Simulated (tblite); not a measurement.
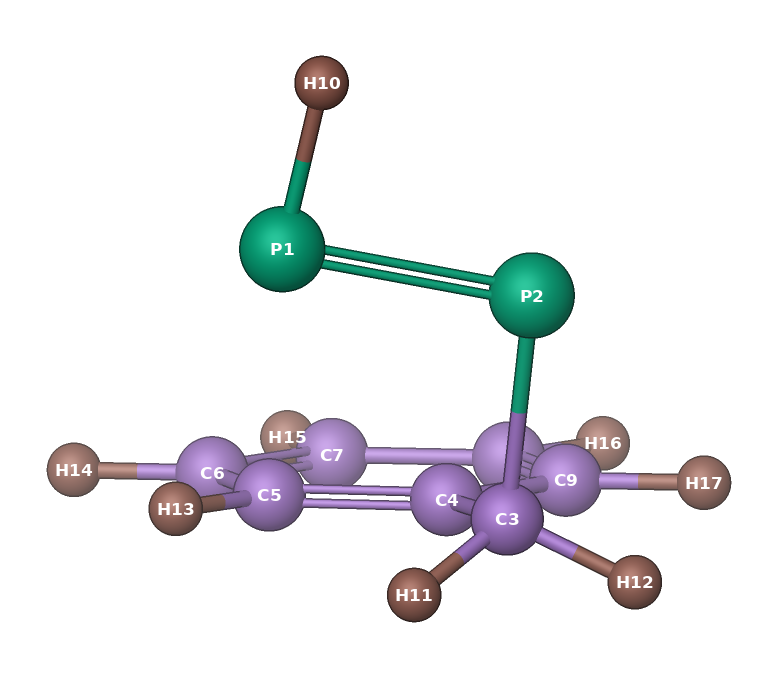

C4 lies behind C3. The molecule seen a little off the C3–C4 bond, C3 in front. Depth is shown by fading: the farther an atom, the more it takes the colour of the background. Computed geometry: GFN2-xTB optimisation. A GFN2-xTB frequency run at this geometry shows a minimum.

Q: What is the torsion angle P2–C3–C4–C5? The sign is positive where the front bond must turn clockwise to cover the back bond.

A: −90°, about perpendicular.
